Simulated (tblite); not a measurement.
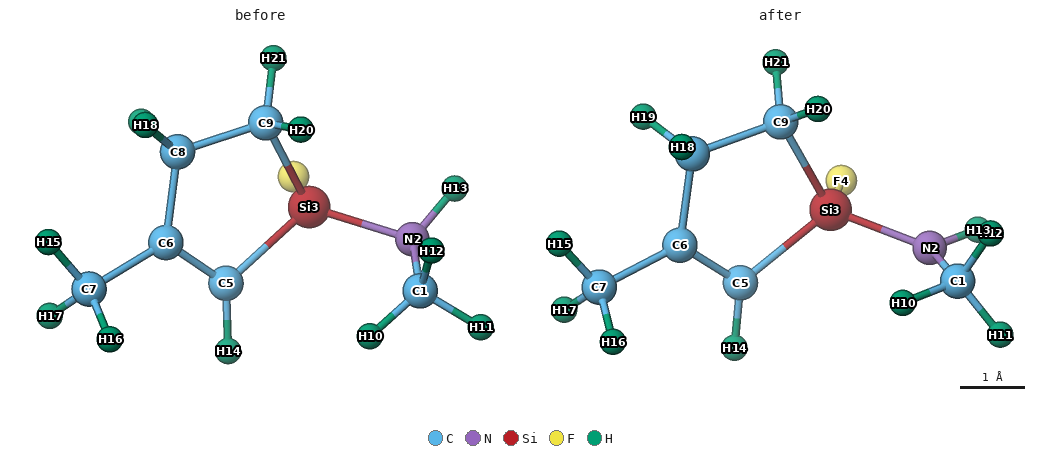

The structure of C6H12FNSi before (left) and after (right) a relaxation, at one scale.

A ball-and-stick model, seen at a tilt.

Computed with tblite, GFN2-xTB geometry optimisation, gas phase. 

Question: What changed between the two?

Answer: H13 moves most after the best rigid fit: 0.82 Å. By element the largest moves are H 0.82 Å, F 0.45 Å, C 0.34 Å, N 0.14 Å, Si 0.09 Å. Among the contacts that change: C8–C9 1.475 → 1.538 Å, C6–C8 1.452 → 1.506 Å, C7–H15 1.133 → 1.088 Å, N2–Si3 1.754 → 1.711 Å. Among the angles between lasting bonds that change: N2–Si3–F4 116.2° → 101.2°, C1–N2–Si3 115.7° → 125.6°, N2–Si3–C9 113.7° → 121.8°. Among other motions, torsion angles change about C8–C9 by about 25°. After 108 geometry steps the energy has fallen by 16.7 kcal/mol.

Cost: the GFN2-xTB geometry optimisation behind this (21 atoms in its input) took 1.6 s of wall time on one thread of Arm Neoverse N1, with a peak memory of 0.18 GiB. The host was shared with other jobs.
